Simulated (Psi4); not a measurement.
# AgF (SMILES [F][Ag]): a chain of runs

Wanted: a geometry optimisation (SVWN-RPA/def2-SVP), then vibrational wavenumbers of AgF. 

The calculation is run with Psi4 1.11.

## (1) The system as given

AgF: 2 atoms, total charge 0, spin state singlet. SMILES: `[F][Ag]`. The start is not the relaxed shape. The run starts from this shape.

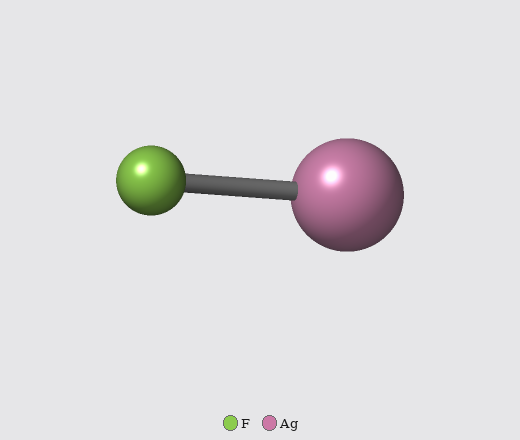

The structure, seen from a chosen angle (fluorine green, silver pink).

## (2) A structure relaxation at SVWN-RPA/def2-SVP (density fitting, core potential) (run 1)

File input.inp:

```
memory 1600 MB

molecule {
  0 1
  F
  Ag 1 2.204504
  units angstrom
  symmetry c1
}

set {
  basis        def2-SVP
  reference    rks
  geom_maxiter 60
}

optimize('svwn')
```

On the command line:

```sh
$ psi4 -i input.inp -o input.out -n 1
```

input.out, cut to the lines that bear on the results:

```text
[...]
    !!!  WARNING: ECP capability is in beta. Please check occupations closely.  !!!
[...]
  Running in c1 symmetry.
[...]
  Nuclear repulsion =   41.047466017104078
[...]
  Multiplicity = 1
[...]
  Nalpha       = 14
  Nbeta        = 14
[...]
    Number of basis functions: 45
[...]
   @DF-RKS iter   1:  -246.16818992937422   -3.80744e-01   1.40425e-02 ADIIS/DIIS
[...]
    !!!  WARNING: ECP capability is in beta. Please check occupations closely.  !!!
[...]
   @DF-RKS iter   7:  -246.36319565374333   -4.94538e-12   3.49758e-09 DIIS
[...]
    Orbital Energies [Eh]
    ---------------------
    Doubly Occupied:
       1A    -24.019131     2A     -3.615004     3A     -2.245821
       4A     -2.239162     5A     -2.239162     6A     -0.940361
       7A     -0.385257     8A     -0.347741     9A     -0.347741
      10A     -0.323099    11A     -0.323099    12A     -0.266550
      13A     -0.258638    14A     -0.258638
[...]
  @DF-RKS Final Energy:  -246.36319565374333
   => Energetics <=
    Nuclear Repulsion Energy =             46.8980531072255147
    One-Electron Energy =                -494.1842487587000505
    Two-Electron Energy =                 225.1321832666128557
    DFT Exchange-Correlation Energy =     -24.2091832688816488
    Empirical Dispersion Energy =           0.0000000000000000
    VV10 Nonlocal Energy =                  0.0000000000000000
    Total Energy =                       -246.3631956537433325
[...]
 Multipole Moments:
 ------------------------------------------------------------------------------------
     Multipole            Electronic (a.u.)      Nuclear  (a.u.)        Total (a.u.)
 ------------------------------------------------------------------------------------
 L = 1.  Multiply by 2.5417464519 to convert [e a0] to [Debye]
 Dipole X            :          0.0000000            0.0000000            0.0000000
 Dipole Y            :         -0.0000000            0.0000000           -0.0000000
 Dipole Z            :         19.1336790          -17.4102603            1.7234187
 Magnitude           :                                                    1.7234187
[...]
  -Total Gradient:
     Atom            X                  Y                   Z
    ------   -----------------  -----------------  -----------------
       1        0.000000000000    -0.000000000000     0.000172889355
       2       -0.000000000000     0.000000000000    -0.000094827046
[...]
    Final optimized geometry and variables:
    Molecular point group: c1
    Full point group: C_inf_v
    Geometry (in Angstrom), charge = 0, multiplicity = 1:
    F
    AG            1    1.929490
    Psi4 run time: 0:00:04.36
[...]
```

Standard output:

```text
Optimizer: Optimization complete!
```

Run time: 5.4 s. Hardware: 1 thread of Intel Xeon 6975P-C (Granite Rapids), shared host; peak memory 0.29 GiB.

The path in brief:

| step | energy from the first frame kept (eV) | largest force (eV/Å) |
| --- | --- | --- |
| 0 | 0.0000 | 2.6700 |
| 1 | -0.4446 | 0.6808 |
| 2 | -0.4433 | 0.8027 |
| 3 | -0.4583 | 0.0681 |
| 4 | -0.4584 | 0.0089 |

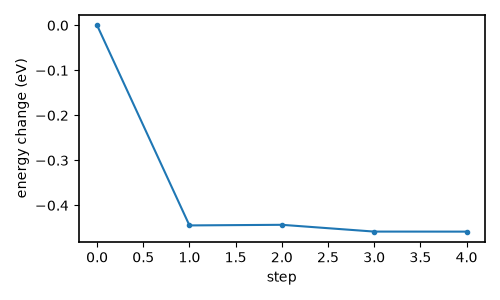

Energy along the run.

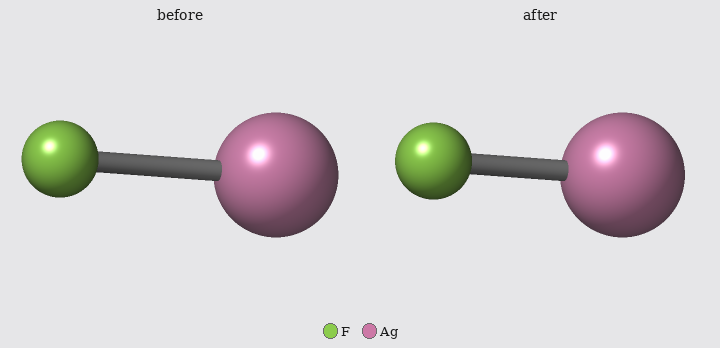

Before and after, at one scale.

After the run. Bond lengths: F1–Ag2 1.929 Å.

## (3) Vibrational wavenumbers at SVWN-RPA/def2-SVP (density fitting) (run 2)

File agf.inp:

```
memory 1600 mb

molecule mol {
  0 1
  F      0.694770    -0.331047     0.430082
  Ag    -0.900459     0.284087    -0.464226
}

set basis def2-SVP
set t 400.0
set rotational_symmetry_number 1

E = freq("svwn")
print_variables()
```

On the command line:

```sh
$ psi4 -n 1 agf.inp agf.out
```

agf.out:

```text
Psi4 1.11 release

gradient() will perform analytic gradient computation.

   => Loading Basis Set <=

    Name: DEF2-SVP
    Role: ORBITAL
    Keyword: BASIS

    !!!  WARNING: ECP capability is in beta. Please check occupations closely.  !!!

         ---------------------------------------------------------
                                   SCF
                              RKS Reference
                        1 Threads,   1525 MiB Core
         ---------------------------------------------------------

  ==> Geometry <==

    Molecular point group: c2v
    Full point group: C_inf_v

    Geometry (in Angstrom), charge = 0, multiplicity = 1:

       Center              X                  Y                   Z               Mass
    ------------   -----------------  -----------------  -----------------  -----------------
         F            0.000000000000     0.000000000000     1.638336731767    18.998403162730
         AG           0.000000000000    -0.000000000000    -0.291153407949   106.905091600000

  Running in c2v symmetry.

  Rotational constants: A = ************  B =      0.28069  C =      0.28069 [cm^-1]
  Rotational constants: A = ************  B =   8415.00480  C =   8415.00480 [MHz]
  Nuclear repulsion =   46.898038586448706

  Charge       = 0
  Multiplicity = 1
  Electrons    = 28
  Nalpha       = 14
  Nbeta        = 14

  ==> Algorithm <==

  SCF Algorithm Type is DF.
  DIIS enabled.
  MOM disabled.
  Fractional occupation disabled.
  Guess Type is SAD.
  Energy threshold   = 1.00e-08
  Density threshold  = 1.00e-08
  Integral threshold = 1.00e-12

  ==> Primary Basis <==

  Basis Set: DEF2-SVP
    Blend: DEF2-SVP
    Number of shells: 17
    Number of basis functions: 45
    Number of Cartesian functions: 51
    Spherical Harmonics?: true
    Max angular momentum: 3

  Core potential: DEF2-SVP
    Number of shells: 4
    Number of ECP primitives: 14
    Number of ECP core electrons: 28
    Max angular momentum: 3

  ==> DFT Potential <==

   => LibXC <=

    Version 7.1.2

   => Composite Functional: SVWN <=

    Slater exchange
    Vosko, Wilk & Nusair (VWN5_RPA)

    Deriv               =              1
    GGA                 =          FALSE
    Meta                =          FALSE

    Exchange Hybrid     =          FALSE
    MP2 Hybrid          =          FALSE

   => Exchange Functionals <=

    1.0000         XC_LDA_X

   => Correlation Functionals <=

    1.0000   XC_LDA_C_VWN_RPA

   => LibXC Density Thresholds  <==

    XC_LDA_C_VWN_RPA:  1.00E-15
    XC_LDA_X:  1.00E-15

   => Molecular Quadrature <=

    Radial Scheme          =       TREUTLER
    Pruning Scheme         =           NONE
    Nuclear Scheme         =       TREUTLER

    Blocking Scheme        =         OCTREE
    BS radius alpha        =              1
    Pruning alpha          =              1
    Radial Points          =             75
    Spherical Points       =            302
    Total Points           =          43152
    Total Blocks           =            404
    Max Points             =            255
    Max Functions          =             45
    Weights Tolerance      =       1.00E-15

   => Loading Basis Set <=

    Name: (DEF2-SVP AUX)
    Role: JKFIT
    Keyword: DF_BASIS_SCF

  ==> Integral Setup <==

  DFHelper Memory: AOs need 0.006 GiB; user supplied 1.105 GiB.
  SCF_SUBTYPE=INCORE selected. In-core MEM_DF algorithm will be used.
  Using in-core AOs.

  ==> MemDFJK: Density-Fitted J/K Matrices <==

    J tasked:                   Yes
    K tasked:                    No
    wK tasked:                   No
    Memory [MiB]:              1131
    Algorithm:                 Core
    Schwarz Cutoff:           1E-12
    Mask sparsity (%):       0.0988
    Fitting Condition:        1E-10

   => Auxiliary Basis Set <=

  Basis Set: (DEF2-SVP AUX)
    Blend: DEF2-UNIVERSAL-JKFIT
    Number of shells: 74
    Number of basis functions: 332
    Number of Cartesian functions: 477
    Spherical Harmonics?: true
    Max angular momentum: 6

  Cached 100.0% of DFT collocation blocks in 0.012 [GiB].

  Minimum eigenvalue in the overlap matrix is 2.7984258371E-02.
  Reciprocal condition number of the overlap matrix is 9.0423358149E-03.
    Using symmetric orthogonalization.

  ==> Pre-Iterations <==

  SCF Guess: Superposition of Atomic Densities via on-the-fly atomic UHF (no occupation information).

   -------------------------
    Irrep   Nso     Nmo
   -------------------------
     A1        21      21
     A2         4       4
     B1        10      10
     B2        10      10
   -------------------------
    Total      45      45
   -------------------------

  ==> Iterations <==

                           Total Energy        Delta E     RMS |[F,P]|

   @DF-RKS iter SAD:  -245.87960837174009   -2.45880e+02   0.00000e+00
   @DF-RKS iter   1:  -246.21472257164115   -3.35114e-01   2.34510e-02 ADIIS/DIIS
   @DF-RKS iter   2:  -237.86153053952478    8.35319e+00   1.31116e-01 ADIIS
   @DF-RKS iter   3:  -245.21998019779278   -7.35845e+00   6.46188e-02 ADIIS/DIIS
   @DF-RKS iter   4:  -246.27921410021375   -1.05923e+00   1.84683e-02 ADIIS/DIIS
   @DF-RKS iter   5:  -246.36236085016577   -8.31467e-02   1.74734e-03 ADIIS/DIIS
   @DF-RKS iter   6:  -246.36276799075324   -4.07141e-04   1.19520e-03 ADIIS/DIIS
   @DF-RKS iter   7:  -246.36317830245480   -4.10312e-04   2.53836e-04 ADIIS/DIIS
   @DF-RKS iter   8:  -246.36319494029436   -1.66378e-05   4.78916e-05 DIIS
   @DF-RKS iter   9:  -246.36319564344882   -7.03154e-07   5.69657e-06 DIIS
   @DF-RKS iter  10:  -246.36319565392361   -1.04748e-08   1.42956e-07 DIIS
   @DF-RKS iter  11:  -246.36319565393097   -7.36122e-12   1.62217e-08 DIIS
   @DF-RKS iter  12:  -246.36319565393103   -5.68434e-14   9.81709e-09 DIIS
  Energy and wave function converged.
[... 26 lines left out ...]
    Final Occupation by Irrep:
[... 5 lines left out ...]
  @DF-RKS Final Energy:  -246.36319565393103
[... 3 lines left out ...]
    Nuclear Repulsion Energy =             46.8980385864487062
    One-Electron Energy =                -494.1842220472391318
    Two-Electron Energy =                 225.1321711582100420
    DFT Exchange-Correlation Energy =     -24.2091833513506494
    Empirical Dispersion Energy =           0.0000000000000000
    VV10 Nonlocal Energy =                  0.0000000000000000
    Total Energy =                       -246.3631956539310295
[... 14 lines left out ...]
 Dipole X            :          0.0000000            0.0000000            0.0000000
 Dipole Y            :          0.0000000            0.0000000            0.0000000
 Dipole Z            :        -19.1336846           17.4102657           -1.7234189
[... 107 lines left out ...]
    Weights Tolerance      =       1.00E-15
[... 18 lines left out ...]
    !!!  WARNING: ECP capability is in beta. Please check occupations closely.  !!!
[... 104 lines left out ...]
    Weights Tolerance      =       1.00E-15
[... 42 lines left out ...]
  SCF Guess: Superposition of Atomic Densities via on-the-fly atomic UHF (no occupation information).

   -------------------------
    Irrep   Nso     Nmo
   -------------------------
     A1        21      21
     A2         4       4
     B1        10      10
     B2        10      10
   -------------------------
    Total      45      45
   -------------------------

  ==> Iterations <==

                           Total Energy        Delta E     RMS |[F,P]|

   @DF-RKS iter SAD:  -245.87949450212321   -2.45879e+02   0.00000e+00
   @DF-RKS iter   1:  -246.21469840515402   -3.35204e-01   2.34532e-02 ADIIS/DIIS
   @DF-RKS iter   2:  -237.86070758470868    8.35399e+00   1.31113e-01 ADIIS
   @DF-RKS iter   3:  -245.21989455076607   -7.35919e+00   6.46214e-02 ADIIS/DIIS
   @DF-RKS iter   4:  -246.27919887087666   -1.05930e+00   1.84701e-02 ADIIS/DIIS
   @DF-RKS iter   5:  -246.36235996212525   -8.31611e-02   1.74817e-03 ADIIS/DIIS
   @DF-RKS iter   6:  -246.36276754357206   -4.07581e-04   1.19579e-03 ADIIS/DIIS
   @DF-RKS iter   7:  -246.36317829053374   -4.10747e-04   2.53933e-04 ADIIS/DIIS
   @DF-RKS iter   8:  -246.36319494024085   -1.66497e-05   4.78941e-05 DIIS
   @DF-RKS iter   9:  -246.36319564344512   -7.03204e-07   5.69750e-06 DIIS
   @DF-RKS iter  10:  -246.36319565392358   -1.04785e-08   1.43200e-07 DIIS
   @DF-RKS iter  11:  -246.36319565393109   -7.50333e-12   1.62185e-08 DIIS
   @DF-RKS iter  12:  -246.36319565393092    1.70530e-13   9.81846e-09 DIIS
  Energy and wave function converged.

  ==> Post-Iterations <==

   Electrons on quadrature grid:
      Ntotal   =   27.9999617555 ; deviation = -3.824e-05

    Orbital Energies [Eh]
    ---------------------

    Doubly Occupied:

       1A1   -24.019131     2A1    -3.615004     3A1    -2.245821
       1B1    -2.239162     1B2    -2.239162     4A1    -0.940361
       5A1    -0.385257     2B1    -0.347741     2B2    -0.347741
       6A1    -0.323099     1A2    -0.323099     7A1    -0.266550
       3B1    -0.258638     3B2    -0.258638

    Virtual:

       8A1    -0.173006     4B1    -0.033359     4B2    -0.033359
       9A1     0.019654    10A1     0.067816     5B1     0.249557
       5B2     0.249557    11A1     0.298433    12A1     0.376024
[... 6 lines of this table left out ...]
      10B2     3.067408    10B1     3.067408    20A1     3.179811
      21A1    53.490909

    Final Occupation by Irrep:
             A1    A2    B1    B2
    DOCC [     7,    1,    3,    3 ]
    NA   [     7,    1,    3,    3 ]
    NB   [     7,    1,    3,    3 ]

  @DF-RKS Final Energy:  -246.36319565393092

   => Energetics <=

    Nuclear Repulsion Energy =             46.8980385864487062
    One-Electron Energy =                -494.1842220474110263
    Two-Electron Energy =                 225.1321711584023717
    DFT Exchange-Correlation Energy =     -24.2091833513709815
    Empirical Dispersion Energy =           0.0000000000000000
    VV10 Nonlocal Energy =                  0.0000000000000000
    Total Energy =                       -246.3631956539309158

Computation Completed

Properties will be evaluated at   0.000000,   0.000000,   0.000000 [a0]

Properties computed using the SCF density matrix

 Multipole Moments:

 ------------------------------------------------------------------------------------
     Multipole            Electronic (a.u.)      Nuclear  (a.u.)        Total (a.u.)
 ------------------------------------------------------------------------------------

 L = 1.  Multiply by 2.5417464519 to convert [e a0] to [Debye]
 Dipole X            :          0.0000000           -0.0000000           -0.0000000
 Dipole Y            :          0.0000000            0.0000000            0.0000000
 Dipole Z            :        -19.1336846           17.4102657           -1.7234189
 Magnitude           :                                                    1.7234189

 ------------------------------------------------------------------------------------

	total time  =          1 seconds =       0.02 minutes

         ------------------------------------------------------------
                                   SCF HESS
         ------------------------------------------------------------

  ==> Geometry <==

    Molecular point group: c2v
    Full point group: C_inf_v

    Geometry (in Angstrom), charge = 0, multiplicity = 1:

       Center              X                  Y                   Z               Mass
    ------------   -----------------  -----------------  -----------------  -----------------
         F           -0.000000000000     0.000000000000     1.638336731767    18.998403162730
         AG           0.000000000000     0.000000000000    -0.291153407949   106.905091600000

  Nuclear repulsion =   46.898038586448706

  ==> Basis Set <==

  Basis Set: DEF2-SVP
    Blend: DEF2-SVP
    Number of shells: 17
    Number of basis functions: 45
    Number of Cartesian functions: 51
    Spherical Harmonics?: true
    Max angular momentum: 3

  Core potential: DEF2-SVP
    Number of shells: 4
    Number of ECP primitives: 14
    Number of ECP core electrons: 28
    Max angular momentum: 3

  ==> DFT Potential <==

   => LibXC <=

    Version 7.1.2

   => Composite Functional: SVWN <=

    Slater exchange
    Vosko, Wilk & Nusair (VWN5_RPA)

    Deriv               =              1
    GGA                 =          FALSE
    Meta                =          FALSE

    Exchange Hybrid     =          FALSE
    MP2 Hybrid          =          FALSE

   => Exchange Functionals <=

    1.0000         XC_LDA_X

   => Correlation Functionals <=

    1.0000   XC_LDA_C_VWN_RPA

   => LibXC Density Thresholds  <==

    XC_LDA_C_VWN_RPA:  1.00E-15
    XC_LDA_X:  1.00E-15

   => Molecular Quadrature <=

    Radial Scheme          =       TREUTLER
    Pruning Scheme         =           NONE
    Nuclear Scheme         =       TREUTLER

    Blocking Scheme        =         OCTREE
    BS radius alpha        =              1
    Pruning alpha          =              1
    Radial Points          =             75
    Spherical Points       =            302
    Total Points           =          43152
    Total Blocks           =            404
    Max Points             =            255
    Max Functions          =             45
    Weights Tolerance      =       1.00E-15

  ==> DFJKGrad: Density-Fitted SCF Gradients <==

    Gradient:                    2
    J tasked:                  Yes
    K tasked:                   No
    wK tasked:                  No
    Integrals threads:           1
    Memory [MiB]:             1144
    Schwarz Cutoff:          1E-12
    Fitting Condition:       1E-10

   => Auxiliary Basis Set <=

  Basis Set: (DEF2-SVP AUX)
    Blend: DEF2-UNIVERSAL-JKFIT
    Number of shells: 74
    Number of basis functions: 332
    Number of Cartesian functions: 477
    Spherical Harmonics?: true
    Max angular momentum: 6

RuntimeError: Engine::lmax_exceeded -- angular momentum limit exceeded

Printing out the relevant lines from the Psithon --> Python processed input file:
    ""","mol")
    core.IO.set_default_namespace("mol")
    core.set_global_option("BASIS", "def2-SVP")
    core.set_global_option("T", 400.0)
    core.set_global_option("ROTATIONAL_SYMMETRY_NUMBER", 1)
--> E = freq("svwn")
    print_variables()

!-----------------------------------------------------------!
!                                                           !
!  Engine::lmax_exceeded -- angular momentum limit exceeded !
!                                                           !
!-----------------------------------------------------------!

    Psi4 run time: 0:00:02.40
```

Wall time 3.3 s (1 thread of Intel Xeon 6975P-C (Granite Rapids), shared host); peak memory 0.35 GiB.

The job broke off with an error.

## (4) Summary of results

```
                                         quantity                value
run 1, SVWN-RPA/def2-SVP: total energy at the end        -246.36320 Eh
          run 1, SVWN-RPA/def2-SVP: dipole moment               4.38 D
            run 1, SVWN-RPA/def2-SVP: HOMO energy             -7.04 eV
            run 1, SVWN-RPA/def2-SVP: LUMO energy             -4.71 eV
          run 1, SVWN-RPA/def2-SVP: HOMO–LUMO gap              2.33 eV
            run 1, SVWN-RPA/def2-SVP: bond length              1.929 Å
                         run 2, SVWN-RPA/def2-SVP  no result (crashed)
```

What this shows: The optimisation (run 1, SVWN-RPA/def2-SVP) took 5 steps and changed the energy by -0.458 eV. 1 of the 2 runs gave no usable result.
